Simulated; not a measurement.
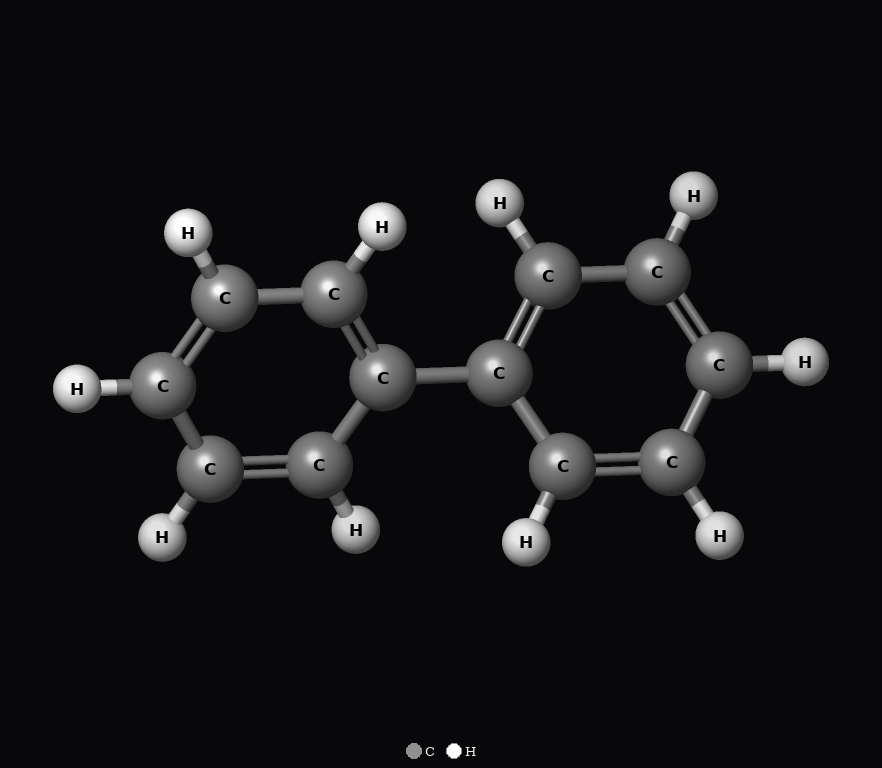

Starting geometry of the run.

Input file:

```yaml
crystal:
  periodic: [false, false, false]
  atoms:
    - {symbol: C, position_ang: [1.957544, -1.836242, -2.297785]}
    - {symbol: C, position_ang: [1.346649, -2.479033, -1.231288]}
    - {symbol: C, position_ang: [0.577791, -1.759863, -0.331365]}
    - {symbol: C, position_ang: [0.404027, -0.383779, -0.477882]}
    - {symbol: C, position_ang: [-0.414012, 0.381061, 0.480484]}
    - {symbol: C, position_ang: [-1.587011, -0.157453, 1.009030]}
    - {symbol: C, position_ang: [-2.356269, 0.560861, 1.909275]}
    - {symbol: C, position_ang: [-1.967442, 1.833503, 2.300462]}
    - {symbol: C, position_ang: [-0.802863, 2.380824, 1.782774]}
    - {symbol: C, position_ang: [-0.034860, 1.661808, 0.882010]}
    - {symbol: C, position_ang: [1.024163, 0.250064, -1.554442]}
    - {symbol: C, position_ang: [1.792630, -0.468114, -2.455467]}
    - {symbol: H, position_ang: [2.559067, -2.398595, -3.002507]}
    - {symbol: H, position_ang: [1.476336, -3.546595, -1.093866]}
    - {symbol: H, position_ang: [0.124364, -2.266021, 0.513414]}
    - {symbol: H, position_ang: [-1.911302, -1.141454, 0.689629]}
    - {symbol: H, position_ang: [-3.269444, 0.127383, 2.301200]}
    - {symbol: H, position_ang: [-2.568946, 2.395858, 3.005197]}
    - {symbol: H, position_ang: [-0.485322, 3.371264, 2.088696]}
    - {symbol: H, position_ang: [0.886896, 2.087167, 0.501383]}
    - {symbol: H, position_ang: [0.880123, 1.314836, -1.699200]}
    - {symbol: H, position_ang: [2.258584, 0.042522, -3.290651]}
basis:
  gaussian: {orbitals: def2-SVP}
hamiltonian: {xc: {name: PBE}}
md: {timestep: 1 fs, n_steps: 50, ensemble: nvt_langevin, temperature: 1500, initial_velocities: maxwell_boltzmann, friction: 0.01, seed: 604}
```

Command:

```sh
dft run in.yaml --threads 4 --pin off --events-out ev --progress --plain --max-ram 66560MiB --backend cuda --devices 0, --max-vram 37GiB
```

What the program printed (its end):

```
mean field -12578.02455845 eV, -462.2338768318 hartree, gradient 1.9e-5 eV, S^2 0.000000; 1 other end points of the search recorded, 0 dependent functions left out
the calculation of the forces begins
reference -12578.02460254 eV, -462.2338784521 hartree; 41, 41 occupied and 177, 177 virtual orbitals, 2476 factors
md step    50: t =    50.00 fs  T =   957.1 K  F+E_penalty+E_count = -12578.02455845 eV  E_kin = 2.721612 eV  (57 SCF iters)
Total energy: -12578.02460254 eV, -462.2338784521 hartree
Atom 0 at     1.930975    -2.030017    -2.315634 Å, force    -0.239986     3.602196     0.667590 eV/Å
Atom 1 at     1.264629    -2.611810    -1.252699 Å, force    -2.202203    -0.401179     2.209977 eV/Å
Atom 2 at     0.380440    -1.873237    -0.412527 Å, force    -0.396519     2.645181    -0.273796 eV/Å
Atom 3 at     0.200720    -0.446310    -0.593258 Å, force     2.254374     0.003736    -1.410177 eV/Å
Atom 4 at    -0.547668     0.436117     0.354879 Å, force     0.217517    -1.007087     3.617739 eV/Å
Atom 5 at    -1.625520    -0.128199     1.206041 Å, force     0.454411     3.384808    -1.632241 eV/Å
Atom 6 at    -2.281715     0.811676     2.090295 Å, force    -1.136465    -2.420709     0.293314 eV/Å
Atom 7 at    -1.858974     2.095114     2.604726 Å, force    -1.672208    -4.060312    -1.859875 eV/Å
Atom 8 at    -0.672657     2.382720     1.946647 Å, force     3.111698     3.659620     1.413665 eV/Å
Atom 9 at     0.065897     1.642711     0.954535 Å, force    -2.414449    -0.870033    -2.367219 eV/Å
Atom 10 at     0.988840     0.167381    -1.723980 Å, force    -2.139980    -0.971737    -0.047709 eV/Å
Atom 11 at     1.892608    -0.583306    -2.592855 Å, force    -3.982333     0.443977     1.260396 eV/Å
Atom 12 at     2.650488    -2.400478    -2.939809 Å, force     1.962342    -2.554176    -1.867288 eV/Å
Atom 13 at     1.078223    -3.626733    -0.794365 Å, force     1.509683    -0.154163    -1.616546 eV/Å
Atom 14 at    -0.223703    -2.347451     0.399294 Å, force     0.519115    -0.046404    -0.376649 eV/Å
Atom 15 at    -2.131636    -1.045415     0.850153 Å, force    -0.037899     0.077984     0.437795 eV/Å
Atom 16 at    -3.241586     0.334648     2.423503 Å, force     0.280016     0.601747     0.338045 eV/Å
Atom 17 at    -2.642387     2.495191     3.331042 Å, force     1.720488     0.540008    -0.676575 eV/Å
Atom 18 at    -0.166129     3.336486     2.426779 Å, force    -0.376584    -1.294220    -1.364076 eV/Å
Atom 19 at     0.816762     2.022269     0.197533 Å, force     0.045993     0.387302     1.538187 eV/Å
Atom 20 at     0.378849     1.081137    -2.077569 Å, force     1.688419    -0.453110     0.276756 eV/Å
Atom 21 at     1.980065    -0.072552    -3.631465 Å, force     0.834570    -1.113430     1.438685 eV/Å
Dipole moment:    -0.176485    -0.068614    -0.033918 e Å
```

The run converged.

The run behind this (22 atoms in its input) took 78 s of wall time on one NVIDIA H100 GPU, with 4 threads of AMD EPYC 7R13. The host and GPU were shared, so the time is rough. The program was a development build.
